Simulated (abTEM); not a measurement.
# Diffracted beams against thickness: SiO₂ along [110]

SiO₂ in the tetragonal space group P4₂/mnm, a = 4.249 Å and c = 2.703 Å. A parallel beam of 200 keV electrons enters along [110]; the intensities behind ever thicker crystals come from a multislice simulation (abTEM), averaged over 3 snapshots of vibrating atoms. Each diffracted beam stands for itself alone; its equivalents by symmetry are as strong.

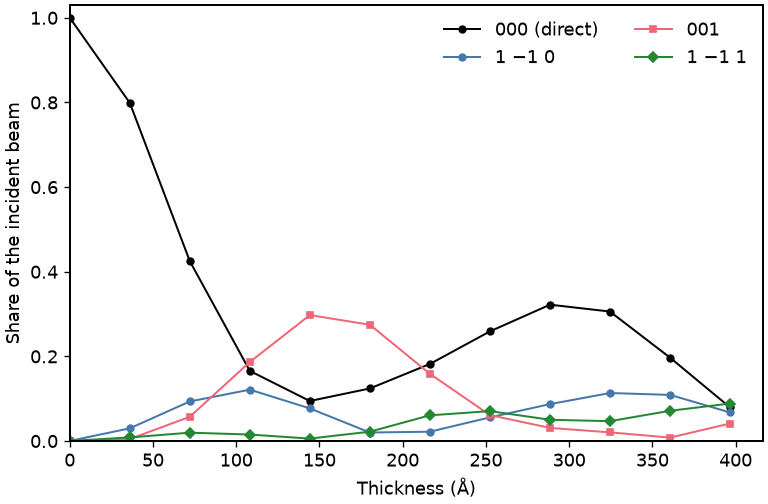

The direct beam falls to 9 % near 144 Å and is back at 32 % near 288 Å. Electrons scatter so strongly that those in the diffracted beams are scattered back again; in thick crystals intensity swings to and fro between the beams. The strongest diffracted beam, 001, reaches 29.7 % at 144 Å. The potential includes the change by bonding. With free atoms instead, the largest difference among the thicknesses shown is on 000 at 288 Å: 41.1 instead of 32.2 %.

Run time: 29 s on 1 thread of Intel Xeon Platinum 8488C (Sapphire Rapids), shared host (abTEM, diffraction pattern, SiO2).
